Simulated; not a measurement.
# Band-structure calculation of ZrAs

ZrAs (P6₃/mmc, 4 atoms in the cell), computed with DFT PBE, scalar-relativistic, plane waves, PAW, no spin polarisation.

The structure was made by a generator, so it may or may not be a known phase.

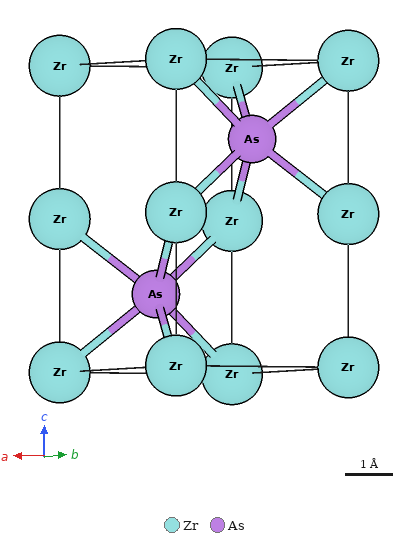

*The structure (ball-and-stick view of the cell of the calculation, seen at an oblique angle).*

Near neighbours in the crystal (not all of them lie inside the picture): Zr has 6 As at 2.76 Å; As has 6 Zr at 2.76 Å.

Input:
```yaml
crystal:
  lattice:
    - [3.8144849929, 0.0, 0.0]
    - [-1.9072424964, 3.3034409062, 0.0]
    - [0.0, 0.0, 6.6645877]
  atoms:
    - { symbol: Zr, position: [0.0, 0.0, 0.0] }
    - { symbol: Zr, position: [0.0, 0.0, 0.5] }
    - { symbol: As, position: [0.3333333333, 0.6666666667, 0.75] }
    - { symbol: As, position: [0.6666666667, 0.3333333333, 0.25] }
basis:
  ecutwfc: 420
kpoints:
  mp_grid: { grid: [12, 12, 8] }
  band_path:
    path:
      - [[0.0, 0.0, 0.0], [0.5, 0.0, 0.0], [0.33333333, 0.33333333, 0.0], [0.0, 0.0, 0.0], [0.0, 0.0, 0.5], [0.5, 0.0, 0.5], [0.33333333, 0.33333333, 0.5], [0.0, 0.0, 0.5]]
      - [[0.5, 0.0, 0.5], [0.5, 0.0, 0.0]]
      - [[0.33333333, 0.33333333, 0.5], [0.33333333, 0.33333333, 0.0]]
    npoints: 14
hamiltonian:
  xc: pbe
scf:
  occupations: { method: gaussian, width: 0.1 }
  n_extra_bands: 10
output:
  forces: true
  stress: true
  eigenvalues: true
  populations: true
  dos: { projected: true, de: 0.02, nscf_kmesh: { grid: [15, 15, 10] } }
  bader: true
  write_density: true
  write_potential: true
  elf: true
  volumetric_format: npy
```

Launched with:
```bash
dft run input.yaml --threads 1 --pin off --max-ram 3072MiB --backend cpu --events-out ev --progress --plain --runs-dir out
```

The program's output:
```
scf.n_extra_bands = 10 over 27 filled bands (N_el = 54.0): the run solves 37 bands
Engine: dft, x86_64-unknown-linux-gnu
Pseudopotentials: kind: paw
Pseudopotential: Zr, paw, valence charge 12, recommended cutoff 420 eV (normal), Zr.paw
Pseudopotential: As, paw, valence charge 15, recommended cutoff 420 eV (normal), As.paw
Functional definition: PBE
  parameter kappa = 0.804
  parameter beta = 0.06672455060314922
  exchange = pbe_x(kappa = kappa, mu = beta*pi^2/3)
  correlation = pbe_c(beta = beta)
Crystal: 4 atoms, lattice volume = 83.980 Å³
Basis set: ecut = 420 eV, 1631 PW (Γ), exchange–correlation on 54×54×90 points (8 copies of the dense FFT grid, shifted against one another)
Bands: 37, of which v1, the nominal top of the filled ones, is band 27 counted from 1 (26 counted from 0)
Symmetry: 24 space group operations
Space group: P63/mmc (ITA 194), of the structure as read, at distance tolerance 4.4e-5 Å
k-points: 95 of 1152
Non-local potential: Zr, projectors of the file, l = 0: 3, l = 1: 2, l = 2: 2, l = 3: 2
Non-local potential: As, projectors of the file, l = 0: 2, l = 1: 2, l = 2: 3, l = 3: 1
PAW form: soft (Blöchl's): semilocal exchange-correlation on the pseudo side does not see the compensation charge
PAW one-centre angular grid: Zr, 590 points (default); XC on 64 Gauss nodes
PAW one-centre angular grid: As, 590 points (default); XC on 64 Gauss nodes
Initial density: superposition of atomic densities (neutral atoms: chi_scale 0, normalization atom), corrected by the library's trained network
Initial wavefunctions: pseudopotential atomic-orbital guess
Functional: x = pbe(κ = 0.804, μ = 0.2195149727645171), c = pbe(β = 0.06672455060314922)
SCF iter   1: F=—  HF=-18084.349749 eV  |F-HF|=—  |Δ(HF+E_count)|=         —  Δρ=2.38e-3  dr2=2.66e-3  ethr=1.77e-3  ⟨swp⟩=5.3  Hψ=13801  notcnv=0  defer=13
preconditioner: auto → Kerker (q_TF=auto, 2.535 Å⁻¹)  [metal: Δε(μ)=0.026 eV  Ē_g=7.745 eV  σ=0.100 eV  W_gap=0.14  n_scr=22 (ndim 8)  ℏωp=17.2 eV  f_vac=0.000  D(μ)=2.24/eV (n_scr^D=22)]
SCF iter   2: F=—  HF=-18084.349367 eV  |F-HF|=—  |Δ(HF+E_count)|=   3.83e-4  Δρ=1.45e-3  dr2=1.13e-3  ethr=4.92e-6  ⟨swp⟩=2.0  Hψ=5529  notcnv=0  defer=19
SCF iter   3: F=—  HF=-18084.349802 eV  |F-HF|=—  |Δ(HF+E_count)|=   4.35e-4  Δρ=3.16e-4  dr2=7.10e-5  ethr=2.09e-6  ⟨swp⟩=2.0  Hψ=5662  notcnv=0  defer=19
SCF iter   4: F=—  HF=-18084.349659 eV  |F-HF|=—  |Δ(HF+E_count)|=   1.43e-4  Δρ=1.56e-4  dr2=1.65e-5  ethr=1.32e-7  ⟨swp⟩=2.0  Hψ=5655  notcnv=0  defer=19
SCF iter   5: F=—  HF=-18084.349650 eV  |F-HF|=—  |Δ(HF+E_count)|=   9.47e-6  Δρ=4.94e-5  dr2=2.46e-6  ethr=3.06e-8  ⟨swp⟩=2.0  Hψ=5657  notcnv=0  defer=19
SCF iter   6: F=—  HF=-18084.349648 eV  |F-HF|=—  |Δ(HF+E_count)|=   1.98e-6  Δρ=1.79e-5  dr2=3.23e-7  ethr=4.55e-9  ⟨swp⟩=2.0  Hψ=5638  notcnv=0  defer=19
SCF iter   7: F=-18084.349648 eV  HF=-18084.349648 eV  |F-HF|=1.76e-8  |Δ(HF+E_count)|=   5.12e-8  Δρ=4.73e-6  dr2=1.42e-8  ethr=1.85e-10  ⟨swp⟩=11.0  Hψ=21512  notcnv=0
SCF 1 converged in 7 iterations: F = -18084.349648 eV  dr2 = 1.42e-8
  greatest PAW one-centre occupation: 0.999 electrons in one spin orbital (limit 2), on the As atom at site 3 (counted from 0), in its partial waves of l = 2
NSCF: frozen V_eff on 129 k-points
NSCF: frozen V_eff on 162 k-points
SCF converged after 7 iterations
Free energy (F): -18084.349648 eV
Harris-Foulkes:  -18084.349648 eV  (|F-HF|=1.76e-8)
Internal energy: -18084.338449 eV  (E = F + TS)
E sigma→0 (E₀):  -18084.344048 eV
Entropy (-TS):   -0.011199 eV (-2.800 meV/atom)
Fermi energy:    13.456678 eV
--- Per-component energies (eV) ---
  E_band       = -591.570421
  E_kinetic    = 874.913750
  E_local      = -4534.161444  (includes V_loc(G=0)·N_el)
  E_nonlocal   = -1181.888017
  E_hartree    = 2245.580384
  E_xc         = -484.160282
  E_vxc        = -543.790989  (∫ρ·V_xc dr)
  E_paw        = -9579.145946  (= ΣΔE_a)
  E_vpaw       = 302.192541  (= ΣTr[D̂ρ^β])
  E_aug_tail   = 0.000067  (compensation charges beyond the density's cutoff)
  E_ewald      = -5425.476962
  E_smearing   = -0.011199  (= −TS)
  E_closure    = -0.000000  (closes the sum)
  Σ components = -18084.349648   (vs F -18084.349648, Δ=0.00e0)
--- Forces (eV/Å), atoms counted from 1 ---
  atom   1  Zr     0.00000000    -0.00000000     0.00000000
  atom   2  Zr     0.00000000    -0.00000000     0.00000000
  atom   3  As    -0.00000000    -0.00000000     0.00000000
  atom   4  As     0.00000000     0.00000000     0.00000000
  max |Σ_I F_I| component: 2.31e-18 eV/Å
--- Stress (GPa, compression-positive) ---
        0.022784      -0.000000      -0.000000
       -0.000000       0.022784       0.000000
       -0.000000       0.000000       0.022568
  P = ⅓ Tr σ = 0.0227 GPa (0.227 kbar)
--- Band table (eV; the first three rows and the last of 95) ---
  k-point 0: bands = ["-35.9615", "-35.9306", "-21.8804", "-21.8804", "-21.8801", "-21.8801", "-21.8676", "-21.8670", "-21.8610", "-21.8610", "-21.8596", "-21.8596", "-14.1421", "-13.9939", "-13.9939", "-13.9514", "-13.9514", "-13.7329", "1.1574", "2.8132", "7.6620", "10.4322", "10.4322", "11.7189", "13.0836", "13.5126", "13.5126", "13.5200", "13.5200", "13.7100", "13.7100", "15.8072", "15.8072", "17.2359", "17.5177", "17.6499", "19.8022"]
  k-point 1: bands = ["-35.9603", "-35.9318", "-21.8804", "-21.8804", "-21.8801", "-21.8801", "-21.8676", "-21.8670", "-21.8609", "-21.8609", "-21.8596", "-21.8596", "-14.1271", "-13.9923", "-13.9923", "-13.9530", "-13.9530", "-13.7491", "1.2058", "2.7232", "7.8154", "10.4871", "10.4871", "11.5542", "12.9329", "12.9329", "13.1085", "13.5611", "13.5611", "14.2708", "14.2708", "15.7876", "15.7876", "16.7177", "17.7840", "18.0022", "19.5913"]
  k-point 2: bands = ["-35.9570", "-35.9352", "-21.8804", "-21.8804", "-21.8802", "-21.8802", "-21.8675", "-21.8671", "-21.8608", "-21.8608", "-21.8598", "-21.8598", "-14.0842", "-13.9877", "-13.9877", "-13.9577", "-13.9577", "-13.7950", "1.3475", "2.4878", "8.2390", "10.6507", "10.6507", "11.0596", "12.3092", "12.3092", "13.2993", "13.7036", "13.7036", "14.6261", "14.6261", "15.9209", "15.9674", "15.9674", "18.4058", "18.4331", "19.0318"]
  k-point 94: bands = ["-35.9340", "-35.9340", "-21.8820", "-21.8820", "-21.8801", "-21.8801", "-21.8656", "-21.8656", "-21.8584", "-21.8584", "-21.8579", "-21.8579", "-14.0887", "-14.0887", "-14.0863", "-14.0863", "-13.8958", "-13.8958", "2.8028", "2.8028", "9.1339", "9.1339", "9.8990", "9.8990", "10.2101", "10.2101", "13.7312", "13.7312", "15.0805", "15.0805", "16.3313", "16.3313", "16.3385", "16.3385", "19.5977", "19.5977", "19.9770"]
--- Löwdin populations: 4 sites ---
  site symbol       q [e]
     0     Zr     11.5214
     1     Zr     11.5214
     2     As     15.3984
     3     As     15.3984
  spilling = 0.002972 (of n_electrons = 54.000000)
--- Bader charges: 4 sites ---
  site symbol  charge [e]  shift [e]
     0     Zr      1.5020     0.0004
     1     Zr      1.5019     0.0004
     2     As     -1.5020     0.0004
     3     As     -1.5020     0.0004
  estimated error of the sums over rays = 7.2e-4 e
```

File populations.tsv:
```
# site	symbol	l	j	q
# orbitals = lowdin
# n_electrons = 54.000000
# spilling = 0.002972
0	Zr	0_4S	-	1.955475
0	Zr	0_5S	-	0.499944
0	Zr	1_4P	-	5.986801
0	Zr	2_4D	-	3.079150
1	Zr	0_4S	-	1.955475
1	Zr	0_5S	-	0.499944
1	Zr	1_4P	-	5.986801
1	Zr	2_4D	-	3.079150
2	As	0_4S	-	1.565948
2	As	1_4P	-	3.835194
2	As	2_3D	-	9.997230
3	As	0_4S	-	1.565948
3	As	1_4P	-	3.835194
3	As	2_3D	-	9.997230
```

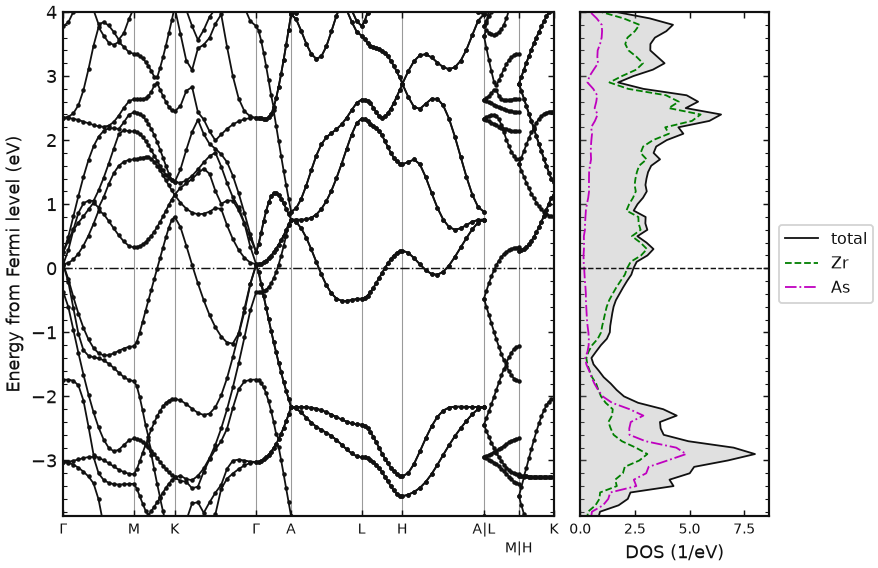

*Band structure along Γ–M–K–Γ–A–L–H–A|L–M|H–K and density of states (projected on Löwdin-orthogonalised atomic shells), with energies from the Fermi level.*

Bands cross the Fermi level: a metal at this level of theory.

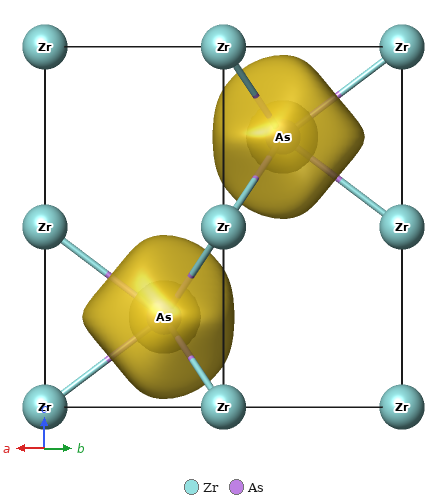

*Isosurface of the electron localisation function at 0.55 (yellow), seen along [110]. Core shells and regions of very low density are left out. Sticks mark near contacts. The outline is the cell set on symmetry axes.*

Profiles from the grid: Zr–As (2.76 Å): the ELF is about 0.35 at the midpoint (a polar contact without a shared pair, in a metal). The fields are those of the smooth PAW valence density.

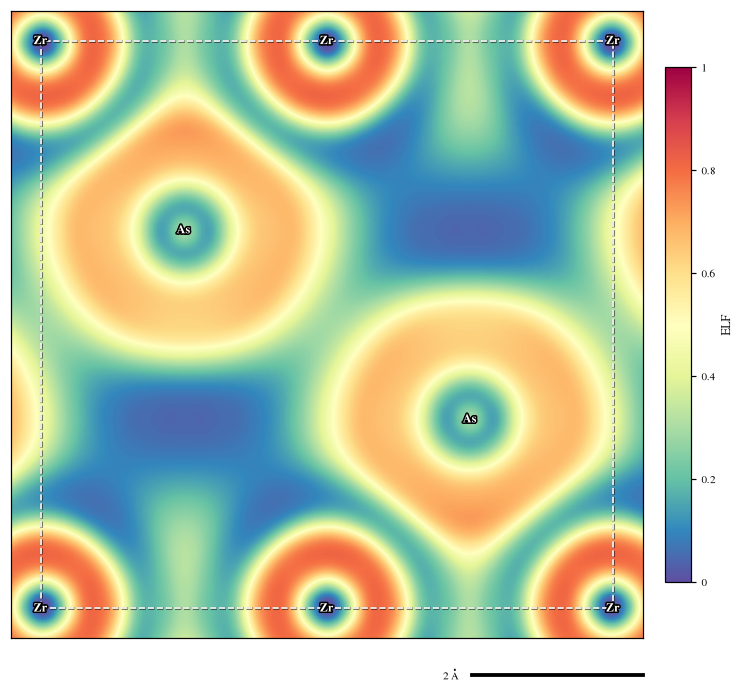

*Electron localisation function on the (110) plane of the conventional cell.*

The section cuts through Zr and As sites. Zr–As (2.76 Å): the ELF is about 0.35 at the midpoint; no shared pair; the contact is polar. The strong features right at Zr lie inside the PAW spheres (semicore, d or f shells) and say nothing about bonding.

Results in brief:

```tsv
quantity	value
outcome	converged
space group (tolerance 0.01 Å)	P6₃/mmc (194)
electrons treated	54
free energy	−18084.3496 eV
Fermi energy	13.457 eV
gap on the k-point mesh	none (metallic)
pressure	0.02 GPa
largest force (length of the vector)	under 0.001 eV/Å
hardware	1 thread of Intel Xeon (Granite Rapids), 192 GiB of memory available, shared host
wall time	51 s
peak memory	0.63 GiB
```
